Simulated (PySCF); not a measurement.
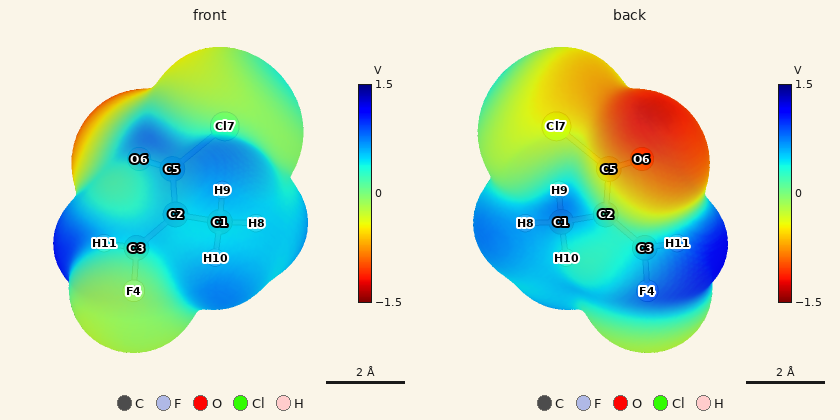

The picture shows: C4H4ClFO (SMILES C/C(=C\F)C(=O)Cl). The electrostatic potential painted on the density surface at 0.001 e/bohr³, seen from the front and from behind; red is negative and blue positive.

Geometry: GFN2-xTB.

The calculation used wB97X-D/def2-SVPD, SCF density, gas phase (PySCF).

```xyz
11

C    -0.5491   -1.2005    0.0448
C     0.1420    0.1214   -0.0193
C     1.4594    0.2578   -0.2083
F     2.2699   -0.7849   -0.3562
C    -0.6060    1.3756    0.1252
O    -0.1681    2.4830    0.0938
Cl   -2.3362    1.1368    0.3669
H    -1.0521   -1.3178    1.0027
H    -1.3033   -1.2704   -0.7365
H     0.1718   -2.0036   -0.0815
H     1.9771    1.2053   -0.2576
```

Q: Where is the surface potential most negative and most positive?

A: The most negative region (about −1.2 V, or −28 kcal/mol for a unit charge) lies over O6, the most positive (about +1.1 V, or +25 kcal/mol for a unit charge) over H11. Cl7 shows a σ-hole: about +0.3 V, or +7 kcal/mol for a unit charge at the tip opposite its bond, against about −0.2 V on its flanks. O6 is a likely acceptor of a hydrogen bond.

Run time: the TDDFT wB97X-D/def2-SVPD run behind this (11 atoms in its input) took 53 s of wall time on one thread of Arm Neoverse N1, with a peak memory of 0.75 GiB. The host was shared with other jobs.
